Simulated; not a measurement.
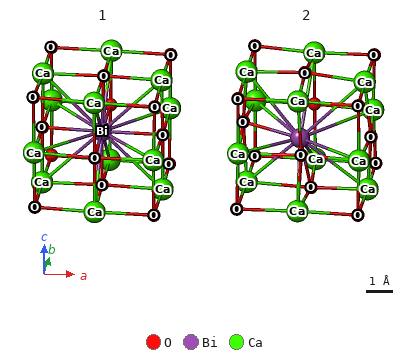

Two geometries of a defect cell of composition O32Bi2Ca30, drawn at one scale. One is the start of a relaxation, the other its converged end. A ball-and-stick model of the atoms within 4.2 Å of the atom that moves most (axes of the cell of the calculation (origin shifted)), seen from a free direction.

Computed with an electronic-structure code, DFT, PBEsol, PAW, plane waves. Settings: plane-wave cutoff 420 eV; k-point mesh 1 × 1 × 1; mesh shifted by (0.25, 0.25, 0.25); no spin polarisation; atoms relaxed in a fixed cell; force threshold 0.03 eV/Å; at most 80 steps.

**Which of the two is the end point?**

Structure 2 is the relaxed one. A Bi atom moves most: 0.36 Å along [−1 −1 −1]. By element the largest moves are Bi 0.36 Å, O 0.30 Å, Ca 0.09 Å. The cell stays as it was. Near-neighbour distances that change, for instance: Bi–O 2.381 → 2.812 Å, Bi–O 2.424 → 2.811 Å, Bi–Ca 3.385 → 3.060 Å, Bi–Ca 3.365 → 3.061 Å. After 14 geometry steps the energy has fallen by 1.064 eV per cell of the calculation. The largest force component goes from 0.81 to 0.022 eV/Å. Cost: 2.8 min on 7 threads of Arm Neoverse-V2, peak memory 1.9 GiB.
